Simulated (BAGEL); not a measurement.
# LiO (lithium oxide): UHF/3-21G (density fitting with qzvpp-jkfit)

Aim: the vertical doublet–quartet gap of LiO (lithium oxide) at UHF/3-21G (density fitting with qzvpp-jkfit), from 2 runs. 

The calculation is run with BAGEL 1.2.2.

## 1. The system as given

LiO has 2 atoms, charge 0, and is taken as a doublet. As SMILES, `[Li][O]`. Geometry: a GFN2-xTB relaxation, a rough one for these elements and not checked as a minimum.

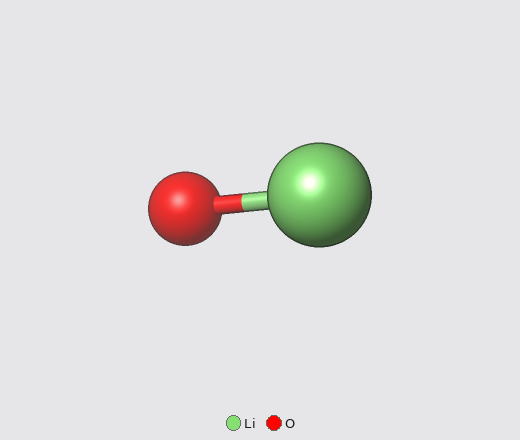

Viewed from a chosen angle; lithium green, oxygen red.

## 2. A single-point energy at UHF/3-21G (density fitting with qzvpp-jkfit)

hf.json reads:

```json
{ "bagel" : [

{
  "title" : "molecule",
  "basis" : "3-21g",
  "df_basis" : "qzvpp-jkfit",
  "angstrom" : true,
  "geometry" : [
    { "atom" : "Li", "xyz" : [    0.000000,    0.000000,    0.000000 ] },
    { "atom" : "O", "xyz" : [    0.000000,    0.000000,    1.565800 ] }
  ]
},
{
  "title" : "uhf",
  "nopen" : 1
},
{
  "title" : "print",
  "file" : "orbitals.molden",
  "orbitals" : true
}

]}
```

Started as:

```console
$ BAGEL_NUM_THREADS=1 BAGEL hf.json > hf.out
```

The log of the run:

```text
* using 1 threads per process

  ===============================================================
  ===============================================================

  *** Geometry ***

  { "atom" : "Li", "xyz" : [      0.000000,      0.000000,      0.000000 ] },
  { "atom" : "O", "xyz" : [      0.000000,      0.000000,      2.958933 ] },

  Number of auxiliary basis functions:      128

  Since a DF basis is specified, we compute 2- and 3-index integrals:
    o Being stored without compression. Storage requirement is 0.000 GB

  Number of basis functions:       18
  Number of electrons      :       11

    * METHOD: MOLECULE                             0.02

  *** Open-shell HF ***

  === Nuclear Repulsion ===
     8.1110314575

      * DIIS with orbital gradients will be used.

  === UHF iteration (3-21g) ===
      0        -81.74703837          0.09379499           0.00
      1        -81.80636644          0.04856207           0.00
      2        -81.81970722          0.02512564           0.00
      3        -81.82433575          0.00127991           0.00
      4        -81.82447055          0.00034042           0.00
      5        -81.82450145          0.00010045           0.00
      6        -81.82451048          0.00003337           0.00
      7        -81.82451314          0.00001033           0.00
      8        -81.82451356          0.00000342           0.00
      9        -81.82451360          0.00000054           0.00
     10        -81.82451360          0.00000033           0.00
     11        -81.82451360          0.00000007           0.00
     12        -81.82451360          0.00000003           0.00
     13        -81.82451360          0.00000001           0.00
    * SCF iteration converged.

    * S^2 (UHF) is 0.7578

    * Permanent dipole moment:
           (    0.000000,     0.000000,     2.313062) a.u.

    * METHOD: UHF                                  0.03

    * METHOD: PRINT                                0.00

  ===============================================================
```

Run time: 0.18 s. Hardware: 1 thread of Arm Neoverse V2, shared host.

## 3. The quartet

calc.json reads:

```json
{ "bagel" : [

{
  "title" : "molecule",
  "basis" : "3-21g",
  "df_basis" : "qzvpp-jkfit",
  "angstrom" : "true",
  "geometry" : [
    { "atom" : "Li", "xyz" : [    0.000000,    0.000000,    0.000000 ] },
    { "atom" : "O", "xyz" : [    0.000000,    0.000000,    1.565800 ] }
  ]
},
{
  "title" : "uhf",
  "nopen" : 3
},
{
  "title" : "print",
  "file" : "orbitals.molden",
  "orbitals" : "true"
}

]}
```

Started as:

```console
$ BAGEL_NUM_THREADS=1 BAGEL calc.json > calc.out
```

The log of the run:

```text
* using 1 threads per process

  ===============================================================
  ===============================================================

  *** Geometry ***

  { "atom" : "Li", "xyz" : [      0.000000,      0.000000,      0.000000 ] },
  { "atom" : "O", "xyz" : [      0.000000,      0.000000,      2.958933 ] },

  Number of auxiliary basis functions:      128

  Since a DF basis is specified, we compute 2- and 3-index integrals:
    o Being stored without compression. Storage requirement is 0.000 GB

  Number of basis functions:       18
  Number of electrons      :       11

    * METHOD: MOLECULE                             0.01

  *** Open-shell HF ***

  === Nuclear Repulsion ===
     8.1110314575

      * DIIS with orbital gradients will be used.

  === UHF iteration (3-21g) ===
      0        -81.73574301          0.01807744           0.00
      1        -81.74614443          0.00678947           0.00
      2        -81.74784793          0.00207154           0.00
      3        -81.74826879          0.00087367           0.00
      4        -81.74836306          0.00023838           0.00
      5        -81.74837253          0.00005623           0.00
      6        -81.74837308          0.00000773           0.00
      7        -81.74837310          0.00000235           0.00
      8        -81.74837310          0.00000037           0.00
      9        -81.74837310          0.00000006           0.00
     10        -81.74837310          0.00000002           0.00
     11        -81.74837310          0.00000001           0.00
    * SCF iteration converged.

    * S^2 (UHF) is 3.7525

    * Permanent dipole moment:
           (   -0.000000,     0.000000,    -1.496133) a.u.

    * METHOD: UHF                                  0.03

    * METHOD: PRINT                                0.00

  ===============================================================
```

Run time: 0.16 s. Hardware: 1 thread of Arm Neoverse V2, shared host.

## 4. Summary of results

At UHF/3-21G (density fitting with qzvpp-jkfit):

```
                                        quantity         value
                           doublet: total energy  -81.82451 Eh
                          doublet: dipole moment        5.88 D
                                   doublet: ⟨S²⟩         0.758
                           quartet: total energy  -81.74837 Eh
                          quartet: dipole moment        3.80 D
                                   quartet: ⟨S²⟩         3.752
vertical energy of the quartet above the doublet      2.072 eV
```

**Reading.** At this shape the quartet lies 2.07 eV (48 kcal/mol) above the doublet.
